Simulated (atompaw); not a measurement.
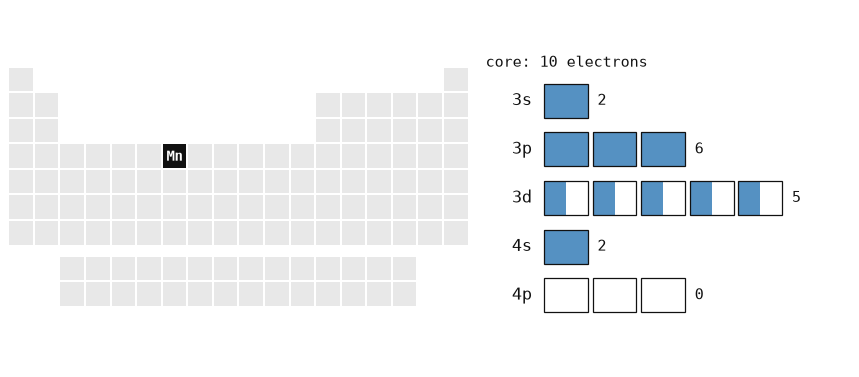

Figure 1. Left, the place of manganese in the periodic table; right, the valence shells of the reference configuration: a box for each of the 2l + 1 orbitals, shaded by the share of the shell that is filled, with the electron count at the right.

**Pseudopotential generation for Mn**

- system: manganese (Mn, Z = 25), core [Ne], reference valence 3s2 3p6 3d5 4s2 4p0, valence charge 15.
- method: PAW (atompaw) potential, PBE, scalar-relativistic, made with atompaw 4.2.0.5

## Results in brief

- outcome: generated
- cutoffs needed: 50 Ry and 100 Ry (the cutoffs, on a coarse ladder, from which the occupation-weighted sum of valence levels, in a spherical-Bessel basis at the reference potential, stays within 10 and 1 mRy of its value at 400 Ry); ghost states and empty shells don't enter this sum
- ghost test: no ghost state below the valence levels in the s, p, d, f channels (spherical-Bessel basis up to 400 Ry, 20 bohr box)
- lowest eigenvalue of the overlap operator S in a Bessel basis (separate test): 0.1 (s channel)
- overlap eigenvalues printed by atompaw (projector basis): 0.103, 0.166, 0.311, 19.3, 21.2, 54
- share of each valence orbital outside the PAW sphere: 3s 3 %, 4s 93 %, 3p 5 %, 4p 98 %, 3d 23 %
- range over which the phases arctan(r u′/u) at the test radius agree within 0.05 rad (a looser test near the poles than one of phase shifts): s: up to about 2.8 Ry; p: up to about 3.3 Ry; d: over the whole range computed
- valence energy, all-electron and PAW: −285.8340 and −285.8318 Ry
- hardware: 1 CPU thread, shared host
- wall time: 4.7 s

## Input
```
Mn 25
GGA-PBE scalarrelativistic loggrid 1500 logderivrange -8 5 326
4 4 3 0 0 0
4 1 0
3 2 5
0 0 0
c
c
v
v
c
v
v
v
2
1.60 1.54 1.30 1.15
n
n
y
1
n
custom rrkj vanderbiltortho sinc
bessel
0.90
1.60
1.55
1.60
1.60
1.60
```

The lines that ask for output files, and the closing END, are left off the end of the input.

Launched with:
```bash
atompaw < Mn.input > Mn.log
```

## Output
```
 Completed calculations for Mn (AE)

 Exchange-correlation type: GGA, Perdew-Burke-Ernzerhof

 Radial integration grid is logarithmic
 r0 =   3.3078265E-04 h =   8.2695663E-03   n =      1500 rmax =   8.0000000E+01

 Scalar relativistic calculation

 AEatom converged in  43 iterations
   nz     =  25.00
   delta  =       6.909175137230E-16

 All Electron Orbital energies:
  n  l      occupancy      energy
  1  0      2.0000000E+00 -4.7256315E+02
  2  0      2.0000000E+00 -5.4679200E+01
  3  0      2.0000000E+00 -6.3120229E+00
  4  0      2.0000000E+00 -3.7537475E-01
  2  1      6.0000000E+00 -4.6318020E+01
  3  1      6.0000000E+00 -4.0125296E+00
  4  1      0.0000000E+00 -1.0071864E-01
  3  2      5.0000000E+00 -4.9766622E-01

 Total energy
   Total                    :    -2316.59157171055676

 ---
 Completed calculations for Mn (SC)

 Exchange-correlation type: GGA, Perdew-Burke-Ernzerhof

 Radial integration grid is logarithmic
 r0 =   3.3078265E-04 h =   8.2695663E-03   n =      1500 rmax =   8.0000000E+01

 Scalar relativistic calculation

 SCatom converged in   3 iterations
   nz     =  25.00
   delta  =       3.996858840247E-17

 Valence Electron Orbital energies:
  n  l      occupancy      energy
   3  0      2.0000000E+00 -6.3120229E+00
   4  0      2.0000000E+00 -3.7537475E-01
   3  1      6.0000000E+00 -4.0125296E+00
   4  1      0.0000000E+00 -1.0071864E-01
   3  2      5.0000000E+00 -4.9766622E-01

 Total energy
   Total                    :    -2316.59157169901891
   Valence                  :     -285.83397662719716

 PAW parameters:
       lmax =            2
         rc =    1.6005051193834015
        irc =         1027
   rc_shape =    1.5484184625176163
    rc_vloc =    1.3015197973007313
    rc_core =    1.1591970108947902
   Vloc: truncated form - Vps(r)=A.sin(qr)/r for r<rc
   Projector type: RRKJ pseudization + Vanderbilt ortho.
   Sinc^2 compensation charge shape zeroed at   1.5484E+00

 Number of basis functions     6
 No.   n  nodes  l      Energy         Cp coeff         Occ
  1    3    2    0   -0.6312023E+01 -0.1827009E-01  0.2000000E+01
  2    4    3    0   -0.3753747E+00 -0.2541928E+01  0.2000000E+01
  3    3    1    1   -0.4012530E+01 -0.6781948E+00  0.6000000E+01
  4    4    2    1   -0.1007186E+00 -0.2827602E+01  0.0000000E+00
  5    3    0    2   -0.4976662E+00 -0.3263965E+01  0.5000000E+01
  6  999    1    2    0.1000000E+01 -0.5836828E-01  0.0000000E+00

 Eigenvalues of overlap operator (in the basis of projectors):
    1        1.02586895E-01
    2        1.65665123E-01
    3        3.10824771E-01
    4        1.93462451E+01
    5        2.11779556E+01
    6        5.40218298E+01

 Orbital leakage outside PAW augmentation regions
   orb  is_core?  %out_of_sphere
   1 0    T           0.00
   2 0    T           0.00
   3 0    F           2.53
   4 0    F          93.45
   2 1    T           0.00
   3 1    F           4.91
   4 1    F          97.93
   3 2    F          22.80

 Summary of PAW energies
   Total valence energy     :   -285.83177723953656
   Smooth energy            :     63.83784008983678
   One center               :   -349.66961732937335
   Smooth kinetic           :     53.53586863199655
   Vloc energy              :     10.41531257604388
   Smooth exch-corr         :    -15.51599956412719
   One-center xc            :    -88.32754193967246
```

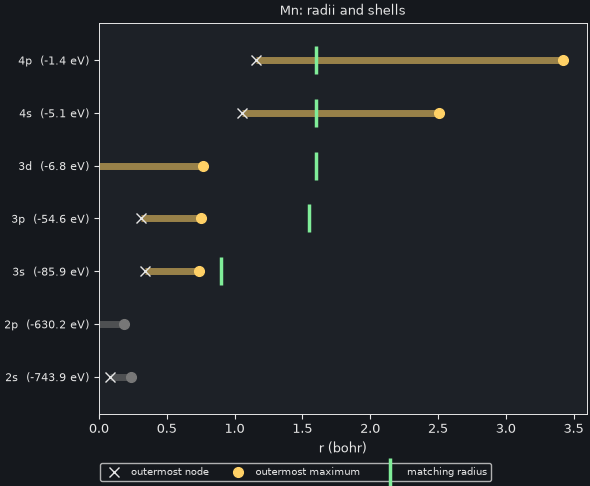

Figure 2. Outer shells of the all-electron reference atom: each bar runs from the outermost node (or the nucleus) to the outermost maximum of u(r); the tick is the radius chosen for the pseudo-wave. Shells without a tick have no pseudo-wave of their own. Levels, nodes and maxima are from ld1.x, scalar-relativistic.

- Radii against the shells: 3s: 0.90 bohr, outside the maximum; 3p: 1.55 bohr, outside the maximum; 3d: 1.60 bohr, outside the maximum; 4s: 1.60 bohr, between node and maximum; 4p: 1.60 bohr, between node and maximum.

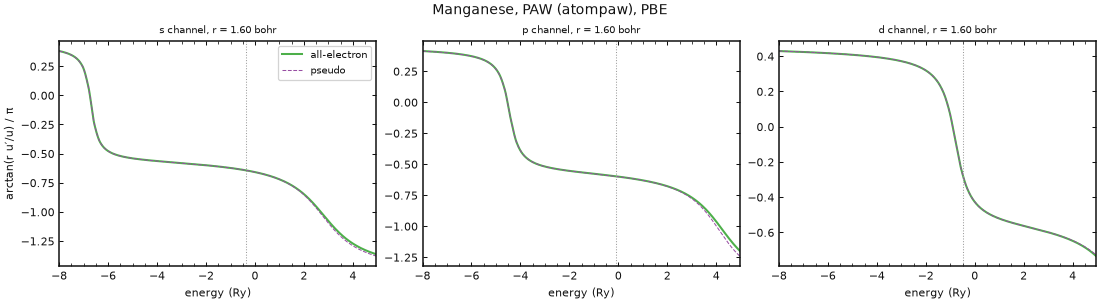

Figure 3. Unwrapped phase arctan(r u′/u) in units of π against energy, all-electron (solid) and pseudo (dashed); the pseudo phase is matched to the all-electron one at the reference energy. Here u = r R(r). The dotted line marks the reference energy of the channel.

- Poles, where the radial function vanishes at the test radius: s: all-electron at -5.8 Ry, pseudo at -5.8 Ry; p: all-electron at -3.3 Ry, pseudo at -3.3 Ry; d: all-electron at 0.7 Ry, pseudo at 0.7 Ry.
- Ghost states: the plot shows none: the two phases stay within 0.15 rad of each other in all channels drawn. The separate test gives: no ghost state below the valence levels in the s, p, d, f channels.
- Range over which the phases agree within 0.05 rad: s: up to about 2.8 Ry; p: up to about 3.3 Ry; d: over the whole range drawn.

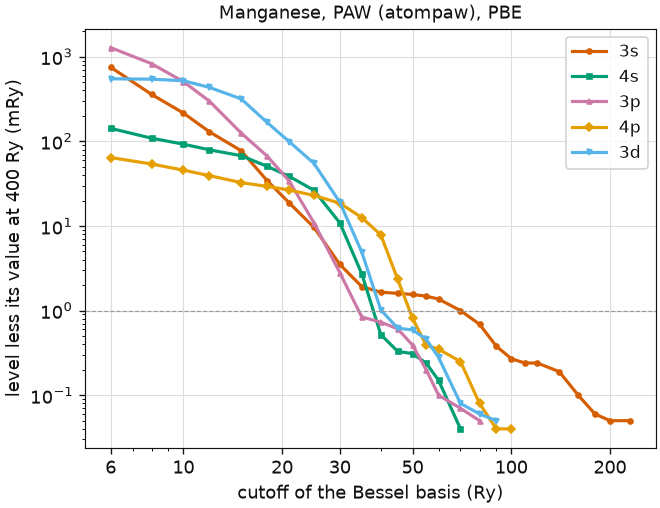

Figure 4. The pseudo-atom Hamiltonian at the reference potential is diagonalised in spherical Bessel functions (20 bohr box) up to the cutoff. Curves: distance of each valence level from its value at 400 Ry.

- Cutoffs from which each level stays within 1 mRy: 3s: 80 Ry; 4s: 40 Ry; 3p: 35 Ry; 4p: 50 Ry; 3d: 45 Ry.
- Cutoffs for 10 and 1 mRy in the occupation-weighted sum of levels: 50 Ry and 100 Ry, on the ladder of cutoffs that was run.
- Hardest occupied shell: 3s: its level needs 80 Ry to come within 1 mRy, against 45 Ry for 3d.

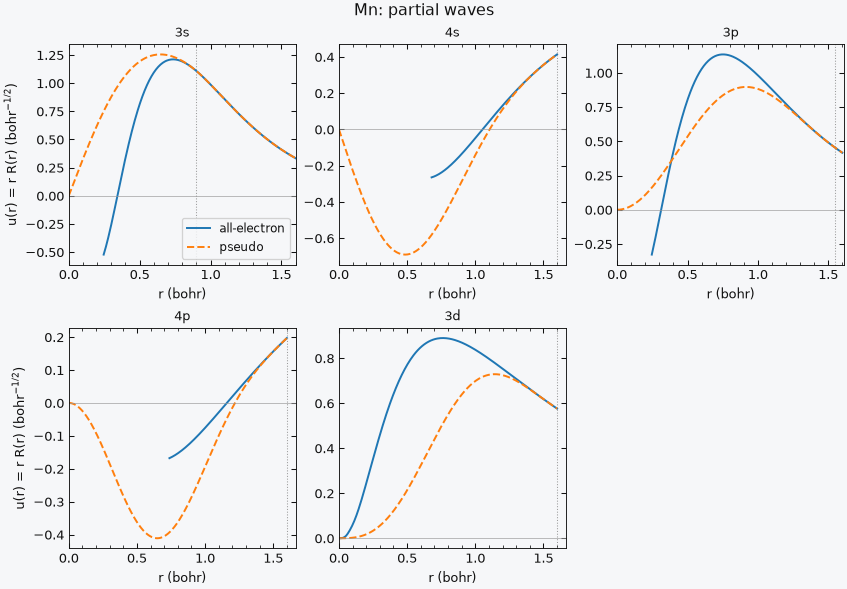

Figure 5. Pseudo-waves (dashed) against the all-electron radial functions (solid). Dotted lines mark the matching radii. The innermost oscillations of some all-electron curves aren't drawn. Pseudo-waves: 3s has no node; 4s has a node at about 1.1 bohr; 3p has no node; 4p has a node at about 1.2 bohr; 3d has no node. A node in 4s and 4p is allowed, since a lower shell of the same l is also in the valence.
